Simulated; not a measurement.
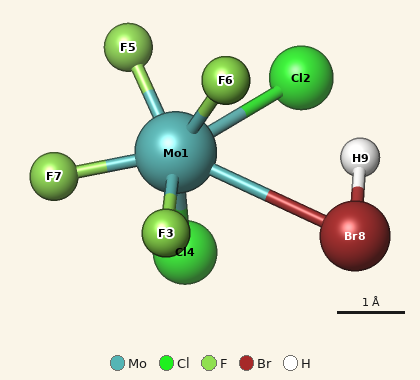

Fig. 1: The input geometry (ball-and-stick view, seen at a tilt; atoms are numbered from 1 in the order of the input). Sticks mark near contacts. Bond lengths as drawn: Br–H 1.58 Å, Br–Mo 3.00 Å, Cl–Mo 2.27 to 2.59 Å and F–Mo 1.85 to 1.86 Å.

MoHBrCl2F4: molecular dynamics (part 1 of 5)

The run: molecular dynamics of MoHBrCl2F4. Method and program: RKS PBE/def2-SVP.

It belongs to a series of runs on one base structure; here: dynamics from the highest image of the converged band. Figures and captions count atoms from 1; the log counts them from 0 in places.

Output
```
Engine: dft, aarch64-unknown-linux-gnu
Functional definition: PBE
  parameter kappa = 0.804
  parameter beta = 0.06672455060314922
  exchange = pbe_x(kappa = kappa, mu = beta*pi^2/3)
  correlation = pbe_c(beta = beta)
1688 factors; their error is unknown
mean field evaluation 1: about -107770.9297 eV, gradient 7.8e1 eV
mean field evaluation 2: about -107480.0211 eV, gradient 3.6e2 eV
mean field evaluation 4: about -107775.9565 eV, gradient 4.9e1 eV
mean field evaluation 8: about -107782.1957 eV, gradient 2.2e0 eV
mean field evaluation 16: about -107782.0926 eV, gradient 3.3e-2 eV
mean field evaluation 32: about -107781.9959 eV, gradient 1.7e0 eV
mean field -107782.09257169 eV, -3960.9188446832 hartree, gradient 9.0e-6 eV, S^2 0.000000; 1 other end points of the search recorded, 0 dependent functions left out
the calculation of the forces begins
reference -107782.09264359 eV, -3960.9188473255 hartree; 60, 60 occupied and 100, 100 virtual orbitals, 1688 factors
md step     0: t =     0.00 fs  T =   100.0 K  F+E_penalty+E_count = -107782.09257169 eV  E_kin = 0.090482 eV  conserved = -107782.00208969 eV  (58 SCF iters)
these checks for a lower state are left out or cut short: starts, cluster_reference, orbital_swaps, neighbouring_geometries, increment
1688 factors; their error is unknown
mean field -107782.09259828 eV, -3960.9188456606 hartree, gradient 9.6e-6 eV, S^2 0.000000; 0 other end points of the search recorded, 0 dependent functions left out
the calculation of the forces begins
reference -107782.09267017 eV, -3960.9188483025 hartree; 60, 60 occupied and 100, 100 virtual orbitals, 1688 factors
md step     1: t =     0.50 fs  T =   100.0 K  F+E_penalty+E_count = -107782.09259828 eV  E_kin = 0.090508 eV  conserved = -107782.00209006 eV  (37 SCF iters)
[... from here on the SCF iterations and repeated set-up lines of each step are left out, up to the last step ...]
md step     2: t =     1.00 fs  T =    99.9 K  F+E_penalty+E_count = -107782.09243849 eV  E_kin = 0.090349 eV  conserved = -107782.00208985 eV  (38 SCF iters)
md step     3: t =     1.50 fs  T =    99.5 K  F+E_penalty+E_count = -107782.09209582 eV  E_kin = 0.090006 eV  conserved = -107782.00208937 eV  (37 SCF iters)
md step     4: t =     2.00 fs  T =    98.9 K  F+E_penalty+E_count = -107782.09157777 eV  E_kin = 0.089489 eV  conserved = -107782.00208865 eV  (39 SCF iters)
md step     5: t =     2.50 fs  T =    98.2 K  F+E_penalty+E_count = -107782.09089644 eV  E_kin = 0.088808 eV  conserved = -107782.00208832 eV  (39 SCF iters)
md step     6: t =     3.00 fs  T =    97.2 K  F+E_penalty+E_count = -107782.09006558 eV  E_kin = 0.087978 eV  conserved = -107782.00208715 eV  (39 SCF iters)
md step     7: t =     3.50 fs  T =    96.2 K  F+E_penalty+E_count = -107782.08910383 eV  E_kin = 0.087018 eV  conserved = -107782.00208587 eV  (38 SCF iters)
md step     8: t =     4.00 fs  T =    95.0 K  F+E_penalty+E_count = -107782.08803148 eV  E_kin = 0.085947 eV  conserved = -107782.00208449 eV  (29 SCF iters)
md step     9: t =     4.50 fs  T =    93.7 K  F+E_penalty+E_count = -107782.08687106 eV  E_kin = 0.084787 eV  conserved = -107782.00208367 eV  (29 SCF iters)
md step    10: t =     5.00 fs  T =    92.4 K  F+E_penalty+E_count = -107782.08564424 eV  E_kin = 0.083562 eV  conserved = -107782.00208221 eV  (28 SCF iters)
md step    11: t =     5.50 fs  T =    91.0 K  F+E_penalty+E_count = -107782.08437498 eV  E_kin = 0.082294 eV  conserved = -107782.00208089 eV  (28 SCF iters)
md step    12: t =     6.00 fs  T =    89.5 K  F+E_penalty+E_count = -107782.08308594 eV  E_kin = 0.081006 eV  conserved = -107782.00207951 eV  (29 SCF iters)
md step    13: t =     6.50 fs  T =    88.1 K  F+E_penalty+E_count = -107782.08179924 eV  E_kin = 0.079721 eV  conserved = -107782.00207822 eV  (29 SCF iters)
md step    14: t =     7.00 fs  T =    86.7 K  F+E_penalty+E_count = -107782.08053548 eV  E_kin = 0.078458 eV  conserved = -107782.00207701 eV  (29 SCF iters)
md step    15: t =     7.50 fs  T =    85.4 K  F+E_penalty+E_count = -107782.07931369 eV  E_kin = 0.077238 eV  conserved = -107782.00207609 eV  (29 SCF iters)
md step    16: t =     8.00 fs  T =    84.1 K  F+E_penalty+E_count = -107782.07815032 eV  E_kin = 0.076075 eV  conserved = -107782.00207519 eV  (29 SCF iters)
md step    17: t =     8.50 fs  T =    82.9 K  F+E_penalty+E_count = -107782.07705989 eV  E_kin = 0.074985 eV  conserved = -107782.00207442 eV  (28 SCF iters)
md step    18: t =     9.00 fs  T =    81.8 K  F+E_penalty+E_count = -107782.07605437 eV  E_kin = 0.073981 eV  conserved = -107782.00207384 eV  (27 SCF iters)
md step    19: t =     9.50 fs  T =    80.8 K  F+E_penalty+E_count = -107782.07514327 eV  E_kin = 0.073070 eV  conserved = -107782.00207351 eV  (28 SCF iters)
md step    20: t =    10.00 fs  T =    79.9 K  F+E_penalty+E_count = -107782.07433335 eV  E_kin = 0.072260 eV  conserved = -107782.00207323 eV  (28 SCF iters)
md step    21: t =    10.50 fs  T =    79.1 K  F+E_penalty+E_count = -107782.07362928 eV  E_kin = 0.071556 eV  conserved = -107782.00207308 eV  (27 SCF iters)
md step    22: t =    11.00 fs  T =    78.4 K  F+E_penalty+E_count = -107782.07303351 eV  E_kin = 0.070960 eV  conserved = -107782.00207313 eV  (28 SCF iters)
md step    23: t =    11.50 fs  T =    77.9 K  F+E_penalty+E_count = -107782.07254631 eV  E_kin = 0.070473 eV  conserved = -107782.00207322 eV  (28 SCF iters)
md step    24: t =    12.00 fs  T =    77.5 K  F+E_penalty+E_count = -107782.07216639 eV  E_kin = 0.070093 eV  conserved = -107782.00207340 eV  (28 SCF iters)
md step    25: t =    12.50 fs  T =    77.2 K  F+E_penalty+E_count = -107782.07189091 eV  E_kin = 0.069817 eV  conserved = -107782.00207365 eV  (28 SCF iters)
md step    26: t =    13.00 fs  T =    77.0 K  F+E_penalty+E_count = -107782.07171588 eV  E_kin = 0.069642 eV  conserved = -107782.00207400 eV  (27 SCF iters)
md step    27: t =    13.50 fs  T =    76.9 K  F+E_penalty+E_count = -107782.07163623 eV  E_kin = 0.069562 eV  conserved = -107782.00207436 eV  (28 SCF iters)
md step    28: t =    14.00 fs  T =    76.9 K  F+E_penalty+E_count = -107782.07164627 eV  E_kin = 0.069572 eV  conserved = -107782.00207474 eV  (28 SCF iters)
md step    29: t =    14.50 fs  T =    77.0 K  F+E_penalty+E_count = -107782.07174008 eV  E_kin = 0.069665 eV  conserved = -107782.00207544 eV  (28 SCF iters)
md step    30: t =    15.00 fs  T =    77.2 K  F+E_penalty+E_count = -107782.07191052 eV  E_kin = 0.069835 eV  conserved = -107782.00207587 eV  (28 SCF iters)
md step    31: t =    15.50 fs  T =    77.4 K  F+E_penalty+E_count = -107782.07215113 eV  E_kin = 0.070075 eV  conserved = -107782.00207639 eV  (28 SCF iters)
md step    32: t =    16.00 fs  T =    77.8 K  F+E_penalty+E_count = -107782.07245486 eV  E_kin = 0.070378 eV  conserved = -107782.00207684 eV  (28 SCF iters)
md step    33: t =    16.50 fs  T =    78.2 K  F+E_penalty+E_count = -107782.07281506 eV  E_kin = 0.070738 eV  conserved = -107782.00207753 eV  (28 SCF iters)
md step    34: t =    17.00 fs  T =    78.6 K  F+E_penalty+E_count = -107782.07322421 eV  E_kin = 0.071146 eV  conserved = -107782.00207799 eV  (28 SCF iters)
md step    35: t =    17.50 fs  T =    79.1 K  F+E_penalty+E_count = -107782.07367539 eV  E_kin = 0.071597 eV  conserved = -107782.00207833 eV  (28 SCF iters)
md step    36: t =    18.00 fs  T =    79.7 K  F+E_penalty+E_count = -107782.07416161 eV  E_kin = 0.072083 eV  conserved = -107782.00207866 eV  (29 SCF iters)
md step    37: t =    18.50 fs  T =    80.2 K  F+E_penalty+E_count = -107782.07467588 eV  E_kin = 0.072597 eV  conserved = -107782.00207914 eV  (71 SCF iters)
md step    38: t =    19.00 fs  T =    80.8 K  F+E_penalty+E_count = -107782.07521081 eV  E_kin = 0.073131 eV  conserved = -107782.00207958 eV  (29 SCF iters)
md step    39: t =    19.50 fs  T =    81.4 K  F+E_penalty+E_count = -107782.07575918 eV  E_kin = 0.073679 eV  conserved = -107782.00208005 eV  (29 SCF iters)
md step    40: t =    20.00 fs  T =    82.0 K  F+E_penalty+E_count = -107782.07631364 eV  E_kin = 0.074233 eV  conserved = -107782.00208053 eV  (29 SCF iters)
md step    41: t =    20.50 fs  T =    82.7 K  F+E_penalty+E_count = -107782.07686679 eV  E_kin = 0.074786 eV  conserved = -107782.00208093 eV  (29 SCF iters)
md step    42: t =    21.00 fs  T =    83.3 K  F+E_penalty+E_count = -107782.07741151 eV  E_kin = 0.075330 eV  conserved = -107782.00208141 eV  (37 SCF iters)
md step    43: t =    21.50 fs  T =    83.8 K  F+E_penalty+E_count = -107782.07794051 eV  E_kin = 0.075859 eV  conserved = -107782.00208185 eV  (37 SCF iters)
md step    44: t =    22.00 fs  T =    84.4 K  F+E_penalty+E_count = -107782.07844672 eV  E_kin = 0.076365 eV  conserved = -107782.00208210 eV  (37 SCF iters)
md step    45: t =    22.50 fs  T =    84.9 K  F+E_penalty+E_count = -107782.07892388 eV  E_kin = 0.076841 eV  conserved = -107782.00208249 eV  (37 SCF iters)
md step    46: t =    23.00 fs  T =    85.4 K  F+E_penalty+E_count = -107782.07936570 eV  E_kin = 0.077283 eV  conserved = -107782.00208284 eV  (37 SCF iters)
md step    47: t =    23.50 fs  T =    85.9 K  F+E_penalty+E_count = -107782.07976660 eV  E_kin = 0.077683 eV  conserved = -107782.00208314 eV  (37 SCF iters)
md step    48: t =    24.00 fs  T =    86.2 K  F+E_penalty+E_count = -107782.08012174 eV  E_kin = 0.078038 eV  conserved = -107782.00208341 eV  (37 SCF iters)
md step    49: t =    24.50 fs  T =    86.6 K  F+E_penalty+E_count = -107782.08042703 eV  E_kin = 0.078343 eV  conserved = -107782.00208361 eV  (37 SCF iters)
md step    50: t =    25.00 fs  T =    86.9 K  F+E_penalty+E_count = -107782.08067935 eV  E_kin = 0.078596 eV  conserved = -107782.00208373 eV  (38 SCF iters)
md step    51: t =    25.50 fs  T =    87.1 K  F+E_penalty+E_count = -107782.08087655 eV  E_kin = 0.078793 eV  conserved = -107782.00208377 eV  (38 SCF iters)
md step    52: t =    26.00 fs  T =    87.2 K  F+E_penalty+E_count = -107782.08101749 eV  E_kin = 0.078934 eV  conserved = -107782.00208369 eV  (38 SCF iters)
md step    53: t =    26.50 fs  T =    87.3 K  F+E_penalty+E_count = -107782.08110294 eV  E_kin = 0.079019 eV  conserved = -107782.00208426 eV  (38 SCF iters)
md step    54: t =    27.00 fs  T =    87.4 K  F+E_penalty+E_count = -107782.08113263 eV  E_kin = 0.079049 eV  conserved = -107782.00208410 eV  (38 SCF iters)
md step    55: t =    27.50 fs  T =    87.3 K  F+E_penalty+E_count = -107782.08110961 eV  E_kin = 0.079026 eV  conserved = -107782.00208404 eV  (38 SCF iters)
md step    56: t =    28.00 fs  T =    87.3 K  F+E_penalty+E_count = -107782.08103682 eV  E_kin = 0.078953 eV  conserved = -107782.00208374 eV  (38 SCF iters)
md step    57: t =    28.50 fs  T =    87.1 K  F+E_penalty+E_count = -107782.08091880 eV  E_kin = 0.078835 eV  conserved = -107782.00208338 eV  (38 SCF iters)
md step    58: t =    29.00 fs  T =    87.0 K  F+E_penalty+E_count = -107782.08076100 eV  E_kin = 0.078678 eV  conserved = -107782.00208319 eV  (38 SCF iters)
md step    59: t =    29.50 fs  T =    86.7 K  F+E_penalty+E_count = -107782.08056921 eV  E_kin = 0.078486 eV  conserved = -107782.00208274 eV  (38 SCF iters)
md step    60: t =    30.00 fs  T =    86.5 K  F+E_penalty+E_count = -107782.08035042 eV  E_kin = 0.078268 eV  conserved = -107782.00208208 eV  (38 SCF iters)
md step    61: t =    30.50 fs  T =    86.2 K  F+E_penalty+E_count = -107782.08011258 eV  E_kin = 0.078031 eV  conserved = -107782.00208149 eV  (38 SCF iters)
md step    62: t =    31.00 fs  T =    86.0 K  F+E_penalty+E_count = -107782.07986395 eV  E_kin = 0.077783 eV  conserved = -107782.00208096 eV  (38 SCF iters)
md step    63: t =    31.50 fs  T =    85.7 K  F+E_penalty+E_count = -107782.07961313 eV  E_kin = 0.077533 eV  conserved = -107782.00208037 eV  (29 SCF iters)
md step    64: t =    32.00 fs  T =    85.4 K  F+E_penalty+E_count = -107782.07936927 eV  E_kin = 0.077290 eV  conserved = -107782.00207977 eV  (28 SCF iters)
md step    65: t =    32.50 fs  T =    85.2 K  F+E_penalty+E_count = -107782.07914177 eV  E_kin = 0.077063 eV  conserved = -107782.00207917 eV  (29 SCF iters)
md step    66: t =    33.00 fs  T =    84.9 K  F+E_penalty+E_count = -107782.07894015 eV  E_kin = 0.076862 eV  conserved = -107782.00207857 eV  (29 SCF iters)
md step    67: t =    33.50 fs  T =    84.8 K  F+E_penalty+E_count = -107782.07877398 eV  E_kin = 0.076696 eV  conserved = -107782.00207797 eV  (29 SCF iters)
md step    68: t =    34.00 fs  T =    84.6 K  F+E_penalty+E_count = -107782.07865276 eV  E_kin = 0.076575 eV  conserved = -107782.00207738 eV  (29 SCF iters)
md step    69: t =    34.50 fs  T =    84.6 K  F+E_penalty+E_count = -107782.07858581 eV  E_kin = 0.076509 eV  conserved = -107782.00207681 eV  (29 SCF iters)
md step    70: t =    35.00 fs  T =    84.6 K  F+E_penalty+E_count = -107782.07858216 eV  E_kin = 0.076506 eV  conserved = -107782.00207631 eV  (29 SCF iters)
md step    71: t =    35.50 fs  T =    84.6 K  F+E_penalty+E_count = -107782.07865022 eV  E_kin = 0.076574 eV  conserved = -107782.00207582 eV  (29 SCF iters)
md step    72: t =    36.00 fs  T =    84.8 K  F+E_penalty+E_count = -107782.07879796 eV  E_kin = 0.076723 eV  conserved = -107782.00207542 eV  (29 SCF iters)
md step    73: t =    36.50 fs  T =    85.1 K  F+E_penalty+E_count = -107782.07903233 eV  E_kin = 0.076957 eV  conserved = -107782.00207504 eV  (29 SCF iters)
md step    74: t =    37.00 fs  T =    85.4 K  F+E_penalty+E_count = -107782.07935932 eV  E_kin = 0.077285 eV  conserved = -107782.00207460 eV  (29 SCF iters)
md step    75: t =    37.50 fs  T =    85.9 K  F+E_penalty+E_count = -107782.07978425 eV  E_kin = 0.077710 eV  conserved = -107782.00207454 eV  (29 SCF iters)
md step    76: t =    38.00 fs  T =    86.5 K  F+E_penalty+E_count = -107782.08031015 eV  E_kin = 0.078236 eV  conserved = -107782.00207443 eV  (29 SCF iters)
md step    77: t =    38.50 fs  T =    87.2 K  F+E_penalty+E_count = -107782.08093907 eV  E_kin = 0.078865 eV  conserved = -107782.00207441 eV  (29 SCF iters)
md step    78: t =    39.00 fs  T =    88.0 K  F+E_penalty+E_count = -107782.08167106 eV  E_kin = 0.079597 eV  conserved = -107782.00207442 eV  (29 SCF iters)
md step    79: t =    39.50 fs  T =    88.9 K  F+E_penalty+E_count = -107782.08250454 eV  E_kin = 0.080430 eV  conserved = -107782.00207466 eV  (29 SCF iters)
md step    80: t =    40.00 fs  T =    89.9 K  F+E_penalty+E_count = -107782.08343555 eV  E_kin = 0.081360 eV  conserved = -107782.00207506 eV  (66 SCF iters)
md step    81: t =    40.50 fs  T =    91.0 K  F+E_penalty+E_count = -107782.08445804 eV  E_kin = 0.082383 eV  conserved = -107782.00207554 eV  (29 SCF iters)
md step    82: t =    41.00 fs  T =    92.3 K  F+E_penalty+E_count = -107782.08556393 eV  E_kin = 0.083488 eV  conserved = -107782.00207620 eV  (29 SCF iters)
md step    83: t =    41.50 fs  T =    93.6 K  F+E_penalty+E_count = -107782.08674284 eV  E_kin = 0.084666 eV  conserved = -107782.00207697 eV  (29 SCF iters)
md step    84: t =    42.00 fs  T =    94.9 K  F+E_penalty+E_count = -107782.08798247 eV  E_kin = 0.085905 eV  conserved = -107782.00207790 eV  (29 SCF iters)
md step    85: t =    42.50 fs  T =    96.4 K  F+E_penalty+E_count = -107782.08926851 eV  E_kin = 0.087190 eV  conserved = -107782.00207890 eV  (29 SCF iters)
md step    86: t =    43.00 fs  T =    97.8 K  F+E_penalty+E_count = -107782.09058511 eV  E_kin = 0.088505 eV  conserved = -107782.00207999 eV  (29 SCF iters)
md step    87: t =    43.50 fs  T =    99.3 K  F+E_penalty+E_count = -107782.09191442 eV  E_kin = 0.089834 eV  conserved = -107782.00208050 eV  (29 SCF iters)
md step    88: t =    44.00 fs  T =   100.7 K  F+E_penalty+E_count = -107782.09323954 eV  E_kin = 0.091158 eV  conserved = -107782.00208169 eV  (29 SCF iters)
md step    89: t =    44.50 fs  T =   102.2 K  F+E_penalty+E_count = -107782.09454113 eV  E_kin = 0.092458 eV  conserved = -107782.00208287 eV  (29 SCF iters)
md step    90: t =    45.00 fs  T =   103.6 K  F+E_penalty+E_count = -107782.09580042 eV  E_kin = 0.093716 eV  conserved = -107782.00208404 eV  (29 SCF iters)
md step    91: t =    45.50 fs  T =   104.9 K  F+E_penalty+E_count = -107782.09699902 eV  E_kin = 0.094914 eV  conserved = -107782.00208515 eV  (29 SCF iters)
md step    92: t =    46.00 fs  T =   106.1 K  F+E_penalty+E_count = -107782.09811930 eV  E_kin = 0.096033 eV  conserved = -107782.00208600 eV  (29 SCF iters)
md step    93: t =    46.50 fs  T =   107.3 K  F+E_penalty+E_count = -107782.09914548 eV  E_kin = 0.097059 eV  conserved = -107782.00208686 eV  (29 SCF iters)
md step    94: t =    47.00 fs  T =   108.3 K  F+E_penalty+E_count = -107782.10006324 eV  E_kin = 0.097976 eV  conserved = -107782.00208762 eV  (29 SCF iters)
md step    95: t =    47.50 fs  T =   109.2 K  F+E_penalty+E_count = -107782.10086057 eV  E_kin = 0.098772 eV  conserved = -107782.00208822 eV  (39 SCF iters)
md step    96: t =    48.00 fs  T =   109.9 K  F+E_penalty+E_count = -107782.10152812 eV  E_kin = 0.099439 eV  conserved = -107782.00208865 eV  (37 SCF iters)
md step    97: t =    48.50 fs  T =   110.5 K  F+E_penalty+E_count = -107782.10205939 eV  E_kin = 0.099971 eV  conserved = -107782.00208888 eV  (38 SCF iters)
md step    98: t =    49.00 fs  T =   110.9 K  F+E_penalty+E_count = -107782.10245089 eV  E_kin = 0.100362 eV  conserved = -107782.00208886 eV  (38 SCF iters)
md step    99: t =    49.50 fs  T =   111.2 K  F+E_penalty+E_count = -107782.10270239 eV  E_kin = 0.100614 eV  conserved = -107782.00208870 eV  (38 SCF iters)
md step   100: t =    50.00 fs  T =   111.3 K  F+E_penalty+E_count = -107782.10281661 eV  E_kin = 0.100728 eV  conserved = -107782.00208835 eV  (38 SCF iters)
md step   101: t =    50.50 fs  T =   111.3 K  F+E_penalty+E_count = -107782.10279935 eV  E_kin = 0.100711 eV  conserved = -107782.00208791 eV  (38 SCF iters)
md step   102: t =    51.00 fs  T =   111.2 K  F+E_penalty+E_count = -107782.10265816 eV  E_kin = 0.100572 eV  conserved = -107782.00208650 eV  (38 SCF iters)
md step   103: t =    51.50 fs  T =   110.9 K  F+E_penalty+E_count = -107782.10240545 eV  E_kin = 0.100320 eV  conserved = -107782.00208571 eV  (29 SCF iters)
md step   104: t =    52.00 fs  T =   110.5 K  F+E_penalty+E_count = -107782.10205333 eV  E_kin = 0.099969 eV  conserved = -107782.00208480 eV  (29 SCF iters)
md step   105: t =    52.50 fs  T =   110.0 K  F+E_penalty+E_count = -107782.10161625 eV  E_kin = 0.099532 eV  conserved = -107782.00208383 eV  (29 SCF iters)
md step   106: t =    53.00 fs  T =   109.4 K  F+E_penalty+E_count = -107782.10110967 eV  E_kin = 0.099027 eV  conserved = -107782.00208273 eV  (29 SCF iters)
md step   107: t =    53.50 fs  T =   108.8 K  F+E_penalty+E_count = -107782.10055050 eV  E_kin = 0.098468 eV  conserved = -107782.00208232 eV  (29 SCF iters)
md step   108: t =    54.00 fs  T =   108.2 K  F+E_penalty+E_count = -107782.09995370 eV  E_kin = 0.097872 eV  conserved = -107782.00208132 eV  (29 SCF iters)
md step   109: t =    54.50 fs  T =   107.5 K  F+E_penalty+E_count = -107782.09933608 eV  E_kin = 0.097256 eV  conserved = -107782.00208057 eV  (29 SCF iters)
md step   110: t =    55.00 fs  T =   106.8 K  F+E_penalty+E_count = -107782.09871250 eV  E_kin = 0.096633 eV  conserved = -107782.00207967 eV  (29 SCF iters)
md step   111: t =    55.50 fs  T =   106.1 K  F+E_penalty+E_count = -107782.09809741 eV  E_kin = 0.096019 eV  conserved = -107782.00207887 eV  (29 SCF iters)
md step   112: t =    56.00 fs  T =   105.5 K  F+E_penalty+E_count = -107782.09750373 eV  E_kin = 0.095426 eV  conserved = -107782.00207812 eV  (29 SCF iters)
md step   113: t =    56.50 fs  T =   104.8 K  F+E_penalty+E_count = -107782.09694299 eV  E_kin = 0.094865 eV  conserved = -107782.00207750 eV  (29 SCF iters)
md step   114: t =    57.00 fs  T =   104.3 K  F+E_penalty+E_count = -107782.09642510 eV  E_kin = 0.094348 eV  conserved = -107782.00207700 eV  (29 SCF iters)
md step   115: t =    57.50 fs  T =   103.8 K  F+E_penalty+E_count = -107782.09595826 eV  E_kin = 0.093882 eV  conserved = -107782.00207659 eV  (29 SCF iters)
md step   116: t =    58.00 fs  T =   103.3 K  F+E_penalty+E_count = -107782.09554914 eV  E_kin = 0.093473 eV  conserved = -107782.00207626 eV  (29 SCF iters)
md step   117: t =    58.50 fs  T =   102.9 K  F+E_penalty+E_count = -107782.09520278 eV  E_kin = 0.093127 eV  conserved = -107782.00207596 eV  (29 SCF iters)
```

Timing: the PBE/def2-SVP dynamics run behind this (9 atoms in its input) took 9.3 min of wall time on 4 threads of Arm Neoverse V1, with a peak memory of 0.31 GiB. Command: `dft run input.yaml --threads 4 --pin off --max-ram 5120MiB --backend cpu --events-out ev --progress --plain --runs-dir out`. The host was shared, and the program was a development build.
